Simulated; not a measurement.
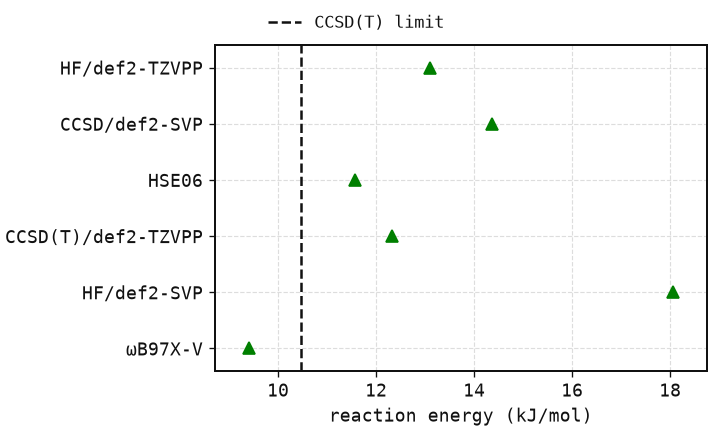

Electronic reaction energy of SbNH₄ ([NH2][SbH2]) + InSiH₅O ([SiH3][O][InH2]) → SiSbH₅O ([SiH3][O][SbH2]) + InNH₄ ([NH2][InH2]) (SMILES in brackets) at several levels (functionals in def2-TZVPP unless a basis is named), isolated molecules at PBE0-D4 triple-zeta geometries, minima by their frequencies, no zero-point or thermal terms. The line is frozen-core CCSD(T) at the basis limit (MP2 extrapolated from triple and quadruple zeta, plus CCSD(T) less MP2 in a smaller set). No dispersion term is added to HSE06. The distance of CCSD/def2-SVP, CCSD(T)/def2-TZVPP and HF/def2-SVP to the limit includes basis error. Core potentials past Kr.

What do zero-point energy and temperature add?

Zero-point change −2.2 kJ/mol; at 298.15 K and 1 bar the CCSD(T) limit plus thermal terms gives an enthalpy of reaction of 9.4 and a free energy of 5.9 kJ/mol (harmonic PBE0-D4 modes, ideal gas).

Which level comes closest to the line (CCSD(T) limit), and which misses most?

Closest ωB97X-V (9.4 kJ/mol) and HSE06 (11.6 kJ/mol), against 10.5 kJ/mol; farthest HF/def2-SVP (18.1 kJ/mol).

Note: outer-core shells are correlated without core-valence functions, which makes the correlated values less sure; spin-orbit coupling is left out, and with In and Sb it can shift these values.
